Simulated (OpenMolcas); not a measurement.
## Single-point calculation, with input and output: C2H7BO (part 1 of 2)

System: C2H7BO, SMILES CCBO.
Method: CASSCF/6-31G* (OpenMolcas 26.06).

The geometry comes from this level: PBE0-D4/def2-TZVP.

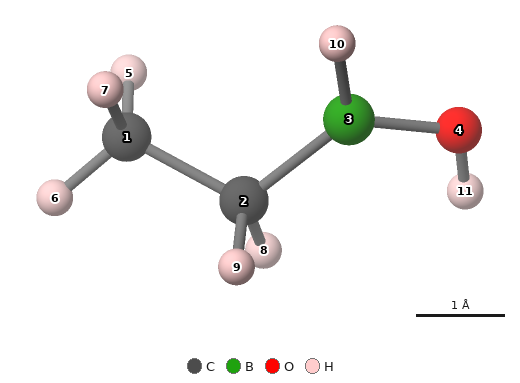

**Figure 1.** The structure (ball-and-stick view, seen at a tilt; atoms are numbered from 1 in the order of the input). Bond lengths as drawn: B–C 1.57 Å, B–H 1.20 Å, B–O 1.35 Å, C–C 1.53 Å, C–H 1.09 to 1.10 Å and H–O 0.96 Å.

## Input
```
* C2H7BO CASSCF

&GATEWAY
  Coord=geom.xyz
  Basis=6-31G*
  Group=NoSym

&SEWARD

&RASSCF
  FileOrb=$CurrDir/step1.ScfOrb
  Spin=1
  Nactel=4 0 0
  Inactive=14
  Ras2=4
  OrbListing=Nothing
  OrbAppear=Compact
```

## File geom.xyz
```
11

C     -0.556200     1.314000     0.194100
C     -0.148100    -0.126400     0.498700
B      0.844200    -0.749700    -0.545000
O      0.775200    -2.034600    -0.968200
H     -1.123600     1.378600    -0.737900
H     -1.178100     1.737200     0.986300
H      0.322300     1.954000     0.082400
H     -1.037300    -0.754700     0.640300
H      0.380300    -0.147700     1.464300
H      1.748300    -0.108300    -1.010000
H      0.038500    -2.519500    -0.584400
```

Launch command:
```bash
export MOLCAS_MEM=1860
pymolcas step2.input > step2.log
```

## Output
```
--- Start Module: gateway ---

                                              &GATEWAY

                       available to each process: 1.9 GB of memory, 1 thread

++    Symmetry information:
      ---------------------

                    Character Table for C1

                             E
                    a        1  x, y, xy, Rz, z, xz, Ry, yz, Rx, I
--

++    Basis set information:
      ----------------------

      Basis set label: C.6-31G**....

      Electronic valence basis set:
      ------------------
      Associated Effective Charge   6.000000 au
      Associated Actual Charge      6.000000 au
      Nuclear Model: Point charge

      Shell  nPrim  nBasis  Cartesian Spherical Contaminant
         s      10       3        X
         p       4       2        X
         d       1       1        X

      Basis set label: B.6-31G**....

      Electronic valence basis set:
      ------------------
      Associated Effective Charge   5.000000 au
      Associated Actual Charge      5.000000 au
      Nuclear Model: Point charge

      Shell  nPrim  nBasis  Cartesian Spherical Contaminant
         s      10       3        X
         p       4       2        X
         d       1       1        X

      Basis set label: O.6-31G**....

      Electronic valence basis set:
      ------------------
      Associated Effective Charge   8.000000 au
      Associated Actual Charge      8.000000 au
      Nuclear Model: Point charge

      Shell  nPrim  nBasis  Cartesian Spherical Contaminant
         s      10       3        X
         p       4       2        X
         d       1       1        X

      Basis set label: H.6-31G....

      Electronic valence basis set:
      ------------------
      Associated Effective Charge   1.000000 au
      Associated Actual Charge      1.000000 au
      Nuclear Model: Point charge

      Shell  nPrim  nBasis  Cartesian Spherical Contaminant
         s       4       2        X
--

++    Molecular structure info:
      -------------------------

                    ************************************************
                    **** Cartesian Coordinates / bohr, angstrom ****
                    ************************************************

     Center  Label                x              y              z                     x              y              z
        1      C1              -1.051066       2.483100       0.366796             -0.556200       1.314000       0.194100
        2      C2              -0.279868      -0.238861       0.942406             -0.148100      -0.126400       0.498700
        3      B3               1.595307      -1.416728      -1.029901              0.844200      -0.749700      -0.545000
        4      O4               1.464916      -3.844837      -1.829633              0.775200      -2.034600      -0.968200
        5      H5              -2.123296       2.605176      -1.394429             -1.123600       1.378600      -0.737900
        6      H6              -2.226286       3.282832       1.863837             -1.178100       1.737200       0.986300
        7      H7               0.609059       3.692525       0.155713              0.322300       1.954000       0.082400
        8      H8              -1.960213      -1.426176       1.209992             -1.037300      -0.754700       0.640300
        9      H9               0.718663      -0.279113       2.767126              0.380300      -0.147700       1.464300
       10      H10              3.303808      -0.204657      -1.908623              1.748300      -0.108300      -1.010000
       11      H11              0.072754      -4.761165      -1.104356              0.038500      -2.519500      -0.584400

                    ***************************************
                    *    InterNuclear Distances / bohr    *
                    ***************************************

               1 C1            2 C2            3 B3            4 O4            5 H5            6 H6
    1 C1       0.000000
    2 C2       2.887065        0.000000
    3 B3       4.915557        2.965408        0.000000
    4 O4       7.155225        4.871502        2.559744        0.000000
    5 H5       2.065549        4.116743        5.489681        7.393736        0.000000
    6 H6       2.064424        4.127942        6.712984        8.835743        3.329583        0.000000
    7 H7       2.064770        4.106687        5.336931        7.841295        3.324309        3.335373
    8 H8       4.101216        2.074820        4.202253        5.178875        4.802229        4.761625
    9 H9       4.064891        2.080453        4.059567        5.865277        5.806410        4.709151
   10 H10      5.600580        4.579550        2.271617        4.079053        6.132946        7.548244
   11 H11      7.477074        4.976425        3.675455        1.817635        7.692189        8.877029

               7 H7            8 H8            9 H9           10 H10          11 H11
    7 H7       0.000000
    8 H8       5.823552        0.000000
    9 H9       4.754513        3.304058        0.000000
   10 H10      5.168287        6.239214        5.343328        0.000000
   11 H11      8.563893        4.539968        5.957715        5.643431        0.000000

                    *******************************************
                    *    InterNuclear Distances / angstrom    *
                    *******************************************

               1 C1            2 C2            3 B3            4 O4            5 H5            6 H6
    1 C1       0.000000
    2 C2       1.527769        0.000000
    3 B3       2.601201        1.569227        0.000000
    4 O4       3.786382        2.577888        1.354558        0.000000
    5 H5       1.093042        2.178487        2.905014        3.912597        0.000000
    6 H6       1.092446        2.184413        3.552358        4.675674        1.761939        0.000000
    7 H7       1.092629        2.173165        2.824182        4.149435        1.759149        1.765004
    8 H8       2.170270        1.097947        2.223736        2.740542        2.541230        2.519743
    9 H9       2.151048        1.100929        2.148230        3.103771        3.072620        2.491976
   10 H10      2.963699        2.423394        1.202088        2.158542        3.245415        3.994359
   11 H11      3.956697        2.633411        1.944967        0.961851        4.070531        4.697522

               7 H7            8 H8            9 H9           10 H10          11 H11
    7 H7       0.000000
    8 H8       3.081691        0.000000
    9 H9       2.515980        1.748432        0.000000
   10 H10      2.734940        3.301650        2.827567        0.000000
   11 H11      4.531817        2.402448        3.152687        2.986375        0.000000

                    **************************************
                    *    Valence Bond Angles / degree    *
                    **************************************
                          Atom centers                 Phi
                      2 C2       1 C1       5 H5       111.37
                      2 C2       1 C1       6 H6       111.88
                      2 C2       1 C1       7 H7       110.97
                      5 H5       1 C1       6 H6       107.45
                      5 H5       1 C1       7 H7       107.19
                      6 H6       1 C1       7 H7       107.75
                      1 C1       2 C2       3 B3       114.25
                      1 C1       2 C2       8 H8       110.42
                      1 C1       2 C2       9 H9       108.74
                      3 B3       2 C2       8 H8       111.75
                      3 B3       2 C2       9 H9       105.79
                      8 H8       2 C2       9 H9       105.34
                      2 C2       3 B3       4 O4       123.53
                      2 C2       3 B3      10 H10      121.40
                      4 O4       3 B3      10 H10      115.06
                      3 B3       4 O4      11 H11      113.11

           ***************************************************************
           *              Valence Dihedral Angles / degree               *
           ***************************************************************
                    Atom centers                       Phi1     Phi2     Theta
           5 H5       1 C1       2 C2       8 H8        111.37   110.42   -62.44
           5 H5       1 C1       2 C2       9 H9        111.37   108.74  -177.55
           6 H6       1 C1       2 C2       8 H8        111.88   110.42    57.84
           6 H6       1 C1       2 C2       9 H9        111.88   108.74   -57.27
           7 H7       1 C1       2 C2       8 H8        110.97   110.42   178.23
           7 H7       1 C1       2 C2       9 H9        110.97   108.74    63.11
           3 B3       2 C2       1 C1       5 H5        114.25   111.37    64.53
           3 B3       2 C2       1 C1       6 H6        114.25   111.88  -175.19
           3 B3       2 C2       1 C1       7 H7        114.25   110.97   -54.80
           1 C1       2 C2       3 B3       4 O4        114.25   123.53  -141.11
           1 C1       2 C2       3 B3      10 H10       114.25   121.40    40.33
           8 H8       2 C2       3 B3      10 H10       111.75   121.40   166.62
           9 H9       2 C2       3 B3      10 H10       105.79   121.40   -79.25
           4 O4       3 B3       2 C2       8 H8        123.53   111.75   -14.82
           4 O4       3 B3       2 C2       9 H9        123.53   105.79    99.31
           2 C2       3 B3       4 O4      11 H11       123.53   113.11     1.80
          10 H10      3 B3       4 O4      11 H11       115.06   113.11  -179.55
--

            Nuclear Potential Energy            112.07487112 au

--- Stop Module: gateway /rc=_RC_ALL_IS_WELL_ ---

--- Start Module: seward ---

                                              &SEWARD

                       available to each process: 1.9 GB of memory, 1 thread

               SEWARD will generate:
                  Multipole Moment integrals up to order  2
                  Kinetic Energy integrals
                  Nuclear Attraction integrals (point charge)
                  One-Electron Hamiltonian integrals
                  Velocity integrals
                  Orbital angular momentum around (  0.4031  -0.8135  -0.4012 )
                  Velocity quadrupole around (  0.4031  -0.8135  -0.4012 )
                  Two-Electron Repulsion integrals

                   Integrals are discarded if absolute value <: 1.00E-14
                   Integral cutoff threshold is set to       <: 1.00E-16

            Nuclear Potential Energy            112.07487112 au

      Basis set specifications :
      Symmetry species         a
      Basis functions           74

--- Stop Module: seward /rc=_RC_ALL_IS_WELL_ ---
--- Module seward spent 3 seconds ---

--- Start Module: rasscf ---

                                              &RASSCF

                       available to each process: 1.9 GB of memory, 1 thread

      Header of the ONEINT file:
      --------------------------

      OrdInt status: non-squared
```

Cost: the OpenMolcas run behind this (11 atoms in its input) needed 15 s on one thread of AMD EPYC 7R43 (Zen 3). The host was shared, so the time is rough.
